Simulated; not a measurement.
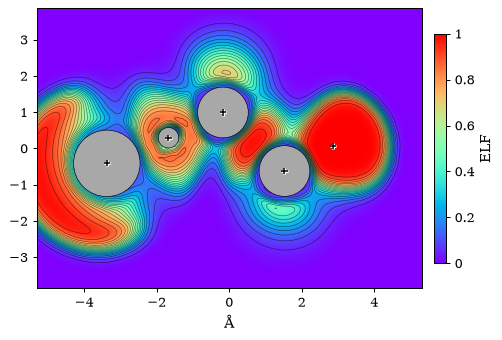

The electron localisation function on a plane through atoms (crosses mark nuclei in the plane; grey discs cover the cores).

Level of theory: isolated molecule in a Gaussian basis; Kohn-Sham density functional theory, functional PBE0.

Candidates:
A. AlFGaGeH5
B. GaH4OSi2 (doublet)
C. C2H8BCaO (charge +1)

Which system is this?

Candidate B: GaH4OSi2 on the plane of atoms O2, Si4 and Si3, which holds Ga, O, Si and H. Si–O (1.65 Å): the ELF peaks at about 0.85 between the atoms: a polar covalent bond. Ga–O (1.84 Å): the ELF peaks at about 0.85 in the valence shell of O, 0.6 Å from its nucleus, and is about 0.20 at the midpoint.

Run times: 3 timed runs behind this (inputs of 8 to 13 atoms) needed 8.4 to 13 s of wall time each, on 2 threads of Arm Neoverse V2 or Intel Xeon 6975P-C (Granite Rapids). The hosts were shared, and the program was a development build.
